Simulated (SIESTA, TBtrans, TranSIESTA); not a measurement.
# Green-function transport: 2 layers of CaO(001) between Pb(100) leads, part 2 of 3

How does 2 layers of CaO(001) between Pb(100) leads carry current as the voltage rises? The current runs along the third cell vector; the first and last atoms are layers of the leads.

SIESTA 5.4.2, TranSIESTA 5.4.2 and TBtrans 5.4.2; PBE, numerical atomic orbitals (DZP), PseudoDojo norm-conserving files converted to PSML; Green functions with half-infinite leads (the session's first sound run).

So far. Step 2 (One principal layer of the lead): SIESTA lists orbital radii in bohr. The longest on the lead's atoms, 7.64 bohr, is 4.04 Å, so two such orbitals overlap up to 8.09 Å; the nearest atoms of layers two apart are 12.82 Å apart. The projectors of the pseudopotentials let the Hamiltonian reach a little farther than the overlap.

## (3) The junction at zero bias

This step: PBE, numerical atomic orbitals (DZP), PseudoDojo norm-conserving files converted to PSML; open system by non-equilibrium Green functions (TranSIESTA 5.4.2).

The scattering region is made self-consistent with the leads attached; the density comes from a contour in the complex plane, and the charge is free to flow in or out.

File DEV.fdf:

```
SystemLabel DEV
NumberOfAtoms 16
NumberOfSpecies 3
%block ChemicalSpeciesLabel
  1 82 Pb
  2 8 O
  3 20 Ca
%endblock ChemicalSpeciesLabel
LatticeConstant 1.0 Ang
%block LatticeVectors
  3.556747 0.000000 0.000000
  0.000000 3.556747 0.000000
  0.000000 0.000000 35.215000
%endblock LatticeVectors
AtomicCoordinatesFormat Ang
%block AtomicCoordinatesAndAtomicSpecies
  0.000000 0.000000 1.257500 1
  1.778374 1.778374 3.772500 1
  0.000000 0.000000 6.287500 1
  1.778374 1.778374 8.802500 1
  0.000000 0.000000 11.317500 1
  1.778374 1.778374 13.832500 1
  1.778374 1.778374 16.432500 2
  0.000000 0.000000 16.432500 3
  0.000000 0.000000 18.782500 2
  1.778374 1.778374 18.782500 3
  0.000000 0.000000 21.382500 1
  1.778374 1.778374 23.897500 1
  0.000000 0.000000 26.412500 1
  1.778374 1.778374 28.927500 1
  0.000000 0.000000 31.442500 1
  1.778374 1.778374 33.957500 1
%endblock AtomicCoordinatesAndAtomicSpecies
XC.Functional GGA
XC.Authors PBE
PAO.BasisSize DZP
PAO.EnergyShift 0.01 Ry
PAO.SplitNorm 0.15
Mesh.Cutoff 300 Ry
ElectronicTemperature 300 K
Spin non-polarized
MaxSCFIterations 200
SCF.MustConverge true
SCF.DM.Tolerance 0.002
SCF.H.Tolerance 0.03 eV
TS.SCF.DM.Tolerance 0.0001
TS.SCF.H.Tolerance 2.205e-04 Ry
SCF.Mixer.Method Pulay
SCF.Mixer.Weight 0.05
SCF.Mixer.History 10
WriteMullikenPop 1
%block kgrid.MonkhorstPack
  8 0 0 0.0
  0 8 0 0.0
  0 0 2 0.0
%endblock kgrid.MonkhorstPack
%block TS.Elecs
  Left
  Right
%endblock TS.Elecs
%block TS.Elec.Left
  HS ELEC.TSHS
  DM-init bulk
  chemical-potential Left
  semi-inf-direction -A3
  electrode-position 1
  bulk true
  Eta 0.0001 eV
  Out-of-core true
  tbt.Out-of-core false
%endblock TS.Elec.Left
%block TS.Elec.Right
  HS ELEC.TSHS
  DM-init bulk
  chemical-potential Right
  semi-inf-direction +A3
  electrode-position end -1
  bulk true
  Eta 0.0001 eV
  Out-of-core true
  tbt.Out-of-core false
%endblock TS.Elec.Right
%block TS.ChemPots
  Left
  Right
%endblock TS.ChemPots
%block TS.ChemPot.Left
  mu V/2
  contour.eq
    begin
      C-Left
      T-Left
    end
%endblock TS.ChemPot.Left
%block TS.Contour.C-Left
  part circle
  from -70.0 eV + V/2 to -10 kT + V/2
  points 40
  method g-legendre
%endblock TS.Contour.C-Left
%block TS.Contour.T-Left
  part tail
  from prev to inf
  points 10
  method g-fermi
%endblock TS.Contour.T-Left
%block TS.ChemPot.Right
  mu -V/2
  contour.eq
    begin
      C-Right
      T-Right
    end
%endblock TS.ChemPot.Right
%block TS.Contour.C-Right
  part circle
  from -70.0 eV - V/2 to -10 kT - V/2
  points 40
  method g-legendre
%endblock TS.Contour.C-Right
%block TS.Contour.T-Right
  part tail
  from prev to inf
  points 10
  method g-fermi
%endblock TS.Contour.T-Right
TS.Elecs.Neglect.Principal true
TS.Contours.Eq.Pole 2.5 eV
%block TS.Contours.nEq
  neq
%endblock TS.Contours.nEq
%block TS.Contour.nEq.neq
  part line
  from -|V|/2 - 5 kT to |V|/2 + 5 kT
  delta 0.02 eV
  method mid-rule
%endblock TS.Contour.nEq.neq
Diag.ParallelOverK true
SaveElectrostaticPotential true
DM.UseSaveDM true
SolutionMethod transiesta
TS.Voltage 0 eV
TS.SCF.dQ.Converge false
TS.Contours.nEq.Eta 0.005 eV
```

The run is started by

```console
$ OMP_NUM_THREADS=1 mpirun -n 4 siesta DEV.fdf > main.scf0.out
```

Output:

```text
[set-up: chosen lines alone; mixer, timer, moment and ruler lines and repeats of a warning are left out throughout]
                           *  WELCOME TO SIESTA  *
reinit: Reading from file DEV.fdf
reinit: System Label: DEV
Semicore shell(s) with 10 electrons included in the valence for Pb
Semicore shell(s) with  8 electrons included in the valence for Ca
# WARNING: This information might be incomplete!
siesta: System type = bulk
initatomlists: Number of atoms, orbitals, and projectors:     16   260   278
redata: Spin configuration                          = none
redata: Mesh Cutoff                                 =   300.0000 Ry
redata: Max. number of SCF Iter                     =      200
Total number of electrons:   200.000000
siesta: k-grid: Number of k-points = 77
Electrode: Left has very few k-points in the semi-infinite direction, at least 20 is recommended.
ts: Voltage                                         =    0.0000 Volts
ts: Electronic temperature                          =  300.000000 K
ts: Solution method                                 =    BTD
ts:           >> Electrodes <<
ts: >> Left
ts:   Semi-infinite direction for electrode         = negative wrt. E3
ts:   Chemical shift                                =    0.000000 eV
ts:   Electronic temperature                        =  300.000000 K
ts:   Bulk H, S in electrode region                 =    T
ts: >> Right
ts:   Semi-infinite direction for electrode         = positive wrt. E3
ts:   Chemical shift                                =    0.000000 eV
ts:   Electronic temperature                        =  300.000000 K
ts:   Bulk H, S in electrode region                 =    T
ts:            >> Residual contour <<
ts:    Number of poles                              =   16
ts:          >> Equilibrium contour <<
 Left principal cell is perfect!
 Right principal cell is perfect!
Attempting to read DM, EDM from TSDE file... Failed...
Attempting to read DM from file... Failed...
transiesta: Initialization run using siesta
InitMesh: MESH = 40 x 40 x 384 = 614400
InitMesh: Mesh cutoff (required, used) =   300.000   328.631 Ry
[...]
iscf     Eharris(eV)        E_KS(eV)     FreeEng(eV)     dDmax    Ef(eV) dHmax(eV)
   scf:    1   -25925.218862   -25959.919783   -25959.933663  1.576611 -3.087575 58.323717
   scf:    2   -25759.279157   -25915.176659   -25915.191641  0.277754 -2.267459104.276544
   scf:    3   -25973.519746   -25974.202526   -25974.216347  0.167251 -3.000171 14.877392
   scf:    4   -25978.756281   -25976.711670   -25976.724723  0.080217 -3.038636 14.338597
   scf:    5   -25980.695314   -25979.501375   -25979.514614  0.155248 -3.038182  7.550805
   scf:    6   -25980.277632   -25980.089956   -25980.102941  0.038370 -3.246599  3.853720
   scf:    7   -25972.780553   -25978.109145   -25978.120177  0.216083 -3.273697 21.515586
   scf:    8   -25981.237670   -25980.055233   -25980.065616  0.076820 -3.313919  9.218320
   scf:    9   -25966.712856   -25975.875112   -25975.888697  0.170186 -3.656079 17.777564
   scf:   10   -25978.860329   -25977.486845   -25977.501095  0.027041 -3.666361 11.862680
   scf:   11   -25978.919956   -25980.362648   -25980.374278  0.073561 -3.521738  8.751595
   scf:   12   -25980.629561   -25980.657638   -25980.667855  0.062179 -3.460563  1.071011
   scf:   13   -25980.717587   -25980.705797   -25980.716462  0.017767 -3.494508  0.156977
   scf:   14   -25980.705614   -25980.705869   -25980.716611  0.002586 -3.495685  0.286593
   scf:   15   -25980.705991   -25980.705934   -25980.716682  0.000748 -3.496629  0.279162
   scf:   16   -25980.706211   -25980.706382   -25980.717146  0.002854 -3.498437  0.067186
   scf:   17   -25980.706412   -25980.706402   -25980.717167  0.000188 -3.498649  0.028262
SCF Convergence by DM+H criterion
max |DM_out - DM_in|         :     0.0001876347
max |H_out - H_in|      (eV) :     0.0282620278
SCF cycle converged after 17 iterations
[...]
*  WELCOME TO TRANSIESTA  *
[...]
transiesta: Initializing bulk DM in electrodes.
[...]
transiesta: Charge distribution, target =    200.00000
Total charge                  [Q]  :    199.99751
Device                        [D]  :     87.24181
Left                          [E1] :    55.25091
Left                 / device [C1] :     0.75239
Right                         [E2] :    55.25091
Right                / device [C2] :     0.75239
Other                         [O]  :      0.74909
Excess charge                [dQ]  : -2.49229E-03
ts-q:         D        E1        C1        E2        C2         dQ
ts-q:    87.725    55.251     1.050    55.251     1.050  0.108E+01
[...]
iscf     Eharris(eV)        E_KS(eV)     FreeEng(eV)     dDmax    Ef(eV) dHmax(eV)
ts-scf:    1   -30334.375938   -30341.651173   -30341.651173  0.267728 -3.498649 16.499713
ts-q:   414.126    55.251  -328.270    55.251  -327.432 -0.330E+03
ts-scf:    2  2315012.894953   412821.075395   412821.075395277.182216 -3.498649**********
ts-q:    87.782    55.251     0.975    55.251     0.974  0.982E+00
ts-scf:    3   -27017.820624   -30340.522775   -30340.522775277.235413 -3.498649 15.355845
[... further lines left out ...]
ts-q:    87.208    55.251     0.741    55.251     0.742 -0.576E-01
ts-scf:   21   -30334.517905   -30334.963386   -30334.963386  0.012240 -3.498649  1.197907
ts-q:    87.251    55.251     0.750    55.251     0.751  0.230E-02
ts-scf:   22   -30335.798780   -30335.384446   -30335.384446  0.009499 -3.498649  0.121065
ts-q:    87.268    55.251     0.764    55.251     0.759  0.425E-01
ts-scf:   23   -30336.098856   -30335.749979   -30335.749979  0.006879 -3.498649  0.793359
ts-q:    87.248    55.251     0.752    55.251     0.752  0.297E-02
ts-scf:   24   -30335.105863   -30335.433732   -30335.433732  0.007124 -3.498649  0.054232
ts-q:    87.249    55.251     0.754    55.251     0.755  0.942E-02
ts-scf:   25   -30335.604308   -30335.518898   -30335.518898  0.000889 -3.498649  0.108479
ts-q:    87.248    55.251     0.754    55.251     0.753  0.588E-02
ts-scf:   26   -30335.456565   -30335.487961   -30335.487961  0.000814 -3.498649  0.027274
ts-q:    87.248    55.251     0.753    55.251     0.753  0.505E-02
ts-scf:   27   -30335.442104   -30335.465080   -30335.465080  0.000272 -3.498649  0.013842
ts-q:    87.249    55.251     0.753    55.251     0.753  0.543E-02
ts-scf:   28   -30335.460770   -30335.462905   -30335.462905  0.000197 -3.498649  0.008258
ts-q:    87.248    55.251     0.753    55.251     0.753  0.391E-02
ts-scf:   29   -30335.464701   -30335.463898   -30335.463898  0.000674 -3.498649  0.030418
ts-q:    87.248    55.251     0.753    55.251     0.753  0.520E-02
ts-scf:   30   -30335.490709   -30335.477239   -30335.477239  0.000174 -3.498649  0.002741
ts-q:    87.248    55.251     0.753    55.251     0.753  0.502E-02
ts-scf:   31   -30335.479365   -30335.478312   -30335.478312  0.000102 -3.498649  0.004746
ts-q:    87.248    55.251     0.753    55.251     0.753  0.530E-02
ts-scf:   32   -30335.484662   -30335.481472   -30335.481472  0.000028 -3.498649  0.001595
SCF Convergence by DM+H criterion
max |DM_out - DM_in|         :     0.0000280968
max |H_out - H_in|      (eV) :     0.0015947429
     Q(TS) - Q(dev)          :     0.0052995196
SCF cycle converged after 32 iterations
[...]
siesta: E_KS(eV) =           -25980.8553
[...]
Max    1.092034    constrained
[...]
Max    1.092034    constrained
[...]
transiesta: Charge distribution, target =    200.00000
Total charge                  [Q]  :    200.00530
Device                        [D]  :     87.24789
Left                          [E1] :    55.25091
Left                 / device [C1] :     0.75326
Right                         [E2] :    55.25091
Right                / device [C2] :     0.75323
Other                         [O]  :      0.74909
Excess charge                [dQ]  :  5.29952E-03
[...]
siesta: Final energy (eV):
siesta:  Band Struct. =   -3577.597397
siesta:       Kinetic =   12519.375859
siesta:       Hartree =    5123.801830
siesta:         Edftu =       0.000000
siesta:       Eso     =       0.000000
siesta:    Ext. field =       0.000000
siesta:         Exch. =   -6686.325716
siesta:         Corr. =    -457.777947
siesta:     Bulk bias =       0.000000
siesta:   Exch.-corr. =   -7144.103663
siesta:  Ion-electron =  -22013.164270
siesta:       Ion-ion =  -14466.765049
siesta:       Ekinion =       0.000000
siesta: D3 dispersion =       0.000000
siesta:         Total =  -25980.855293
ts:         E-dN  =       0.000000
ts:     Band Stru =   -1653.383077
ts:       Kinetic =    5056.225801
ts:      Ion-elec =  -18904.640391
ts:         Total =  -30335.481472
siesta:         Fermi =      -3.498649
siesta: Atomic forces (eV/Ang):
siesta:      1    0.000000    0.000000   -0.001779
siesta:      2   -0.000000   -0.000000   -0.003743
siesta:      3    0.000000   -0.000000   -0.003363
siesta:      4   -0.000001   -0.000000   -0.017671
siesta:      5    0.000001    0.000000   -0.069483
siesta:      6   -0.000001    0.000000   -0.389804
siesta:      7   -0.000001   -0.000002    0.474875
siesta:      8    0.000002    0.000002   -1.092034
siesta:      9    0.000002    0.000001   -0.474371
siesta:     10   -0.000002   -0.000003    1.091429
siesta:     11    0.000001    0.000002    0.390309
siesta:     12   -0.000001   -0.000001    0.069540
siesta:     13    0.000000    0.000001    0.017737
siesta:     14    0.000000   -0.000000    0.003186
siesta:     15    0.000000    0.000000    0.003567
siesta:     16   -0.000000   -0.000000    0.001604
siesta: ----------------------------------------
siesta:    Tot    0.000001    0.000001    0.000001
[...]
WARNING: BASIS_ENTHALPY and BASIS_HARRIS_ENTHALPY files are deprecated. They will be removed in future releases.
[...]
Mulliken Atomic Populations:
Atom #   charge [q] valence [e]  Species
     1     0.000000   14.000000  Pb
     2    -0.000000   14.000000  Pb
     3    -0.000153   14.000153  Pb
     4    -0.001934   14.001934  Pb
     5    -0.013179   14.013179  Pb
     6    -0.241599   14.241599  Pb
     7    -0.760309    6.760309  O
     8     1.014498    8.985502  Ca
     9    -0.760304    6.760304  O
    10     1.014498    8.985502  Ca
    11    -0.241596   14.241596  Pb
    12    -0.013149   14.013149  Pb
    13    -0.001920   14.001920  Pb
    14    -0.000152   14.000152  Pb
    15     0.000000   14.000000  Pb
    16    -0.000000   14.000000  Pb
--------------------
 Total    -0.005300
[...]
Job completed
Job completed
```

Wall time 3.2 min (4 MPI ranks of Intel Xeon Platinum 8375C at 2.90GHz (Ice Lake), shared host); peak memory 1.1 GiB.

This step gave:

* orbitals: 260
* excess charge of the open region: 0.0053 e

The potential energy less E_F, planar mean oscillates, so the rows of the table below give means over windows of 2.52 Å about each position, cut where the curve ends. Its maxima inside the range that stand out by 2 % of the span (Å: eV): 2.5: 0.155, 5.0: 0.191, 7.5: 0.220, 10.1: 0.200, 12.6: 0.162, 15.1: -0.332, 17.6: -1.50, 20.1: -0.333, 22.7: 0.161, 25.1: 0.197, 27.7: 0.218, 30.2: 0.190, 32.7: 0.154. Its minima: 1.3: -11.2, 3.8: -11.2, 6.3: -11.1, 8.8: -11.1, 11.3: -11.1, 13.8: -11.0, 16.4: -19.8, 18.8: -19.8, 21.4: -11.0, 23.9: -11.1, 26.4: -11.1, 28.9: -11.1, 31.5: -11.2, 33.9: -11.2.

Electrostatic, planar mean. Potential energy less E_F, planar mean against z; means over each step:

| z (Å) | potential energy less E_F, planar mean (eV) |
| --- | --- |
| 1.26 | -5.15 |
| 3.78 | -5.13 |
| 6.30 | -5.10 |
| 8.82 | -5.08 |
| 11.34 | -5.10 |
| 13.86 | -5.23 |
| 16.38 | -7.56 |
| 18.90 | -7.53 |
| 21.42 | -5.22 |
| 23.94 | -5.09 |
| 26.46 | -5.09 |
| 28.98 | -5.10 |
| 31.50 | -5.14 |
| 34.02 | -5.49 |

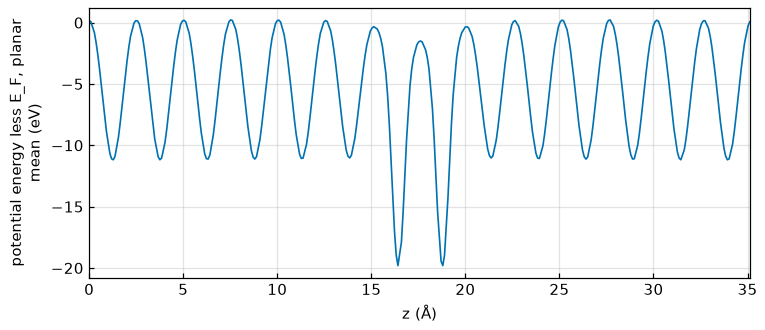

Potential energy less E_F, planar mean, plotted against z.

The open region is not held to a fixed charge; it ends 0.0053 electron over neutrality, which is small. The largest force on an atom between the electrode layers and over 3 Å from them is 1.1 eV/Å, so this geometry lies well off its minimum at this level.

(Part 2 of 3 ends here.)

[Logs are printed without paths, hosts, clocks, repeated set-up lines and the standing remarks that a program may print on its own settings, such as how far it seeks lower states.]

[Hosts, paths, dates, database ids (printed as entryN), source tags and the programs' standing remarks are cut or masked in the printed files.]

[The hand estimate by Mott's formula is printed only where it lies within 25 % of the full integral.]
